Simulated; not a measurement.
For Rf in [Rn] 5f14 6d2 7s2, the spin moment of the 6d shell is fixed at a series of values. All numbers are computed, not measured: scalar-relativistic Kohn-Sham, PBE, spin-polarised, spherical densities, finite nucleus (the in-house radial solver). Wanted, and plotted below: the energy and the exchange splitting.

The energy falls with the moment, to −0.481 eV at M = 2 μB, the largest moment run, in line with Hund's first rule (at fractional spins the functional's fractional-spin error adds to the fall). A fit E = −I M²/4 gives an exchange integral I of about 0.48 eV, and the exchange splitting grows nearly in proportion to M, to 0.961 eV (0.48 eV per μB).

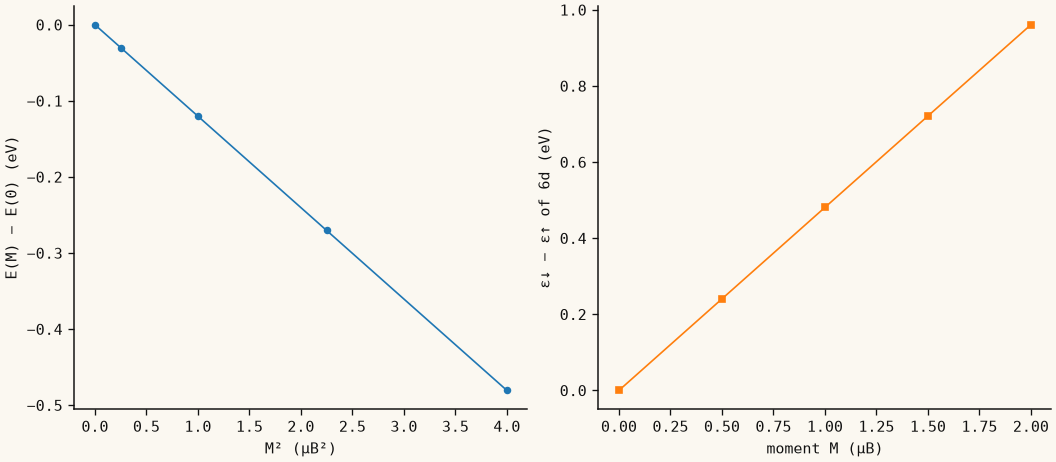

Timing: 5 timed runs behind this took 0.48 to 0.51 s of wall time each (median 0.51 s), on one thread (processor not recorded).
